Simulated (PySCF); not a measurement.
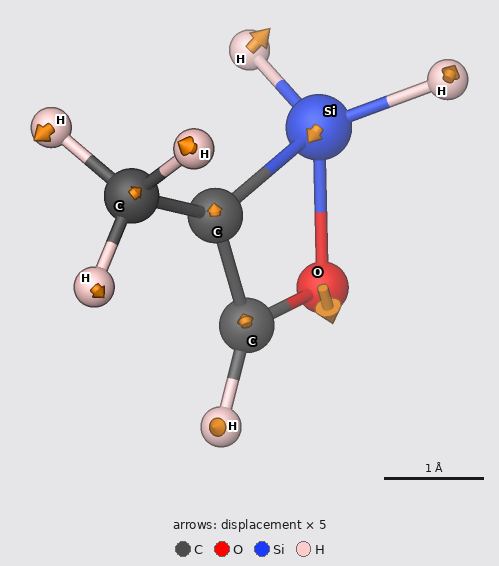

This is a relaxation of C₃H₆OSi. The starting structure is drawn; orange arrows show the displacements, magnified 5 times. The two geometries are superimposed by the best rigid fit.

Style: ball-and-stick. Shown from a free direction.

The start comes from GFN2-xTB. Its atoms were then displaced at random by about 0.01 Å.

These are results of PySCF, PBE0-D3(BJ)/def2-SVP geometry optimisation, gas phase, not measurements. 

Q: What happened in the run?

A: The O atom moves most after the best rigid fit: 0.10 Å. Largest moves by element: O 0.10 Å, H 0.06 Å, Si 0.04 Å, C 0.03 Å. Near-neighbour distances that change, for instance: O–Si 1.675 → 1.738 Å, H–Si 1.442 → 1.490 Å, C–Si 1.892 → 1.851 Å, C–H 1.064 → 1.102 Å. Among the angles between lasting bonds that change: C–O–Si 94.1° → 86.9°, H–Si–H 115.9° → 109.5°, C–C–O 106.7° → 111.9°. Over 5 geometry steps the energy falls by 7.29 kcal/mol. The run took 23 s on 1 thread of Arm Neoverse V1, on a shared host.
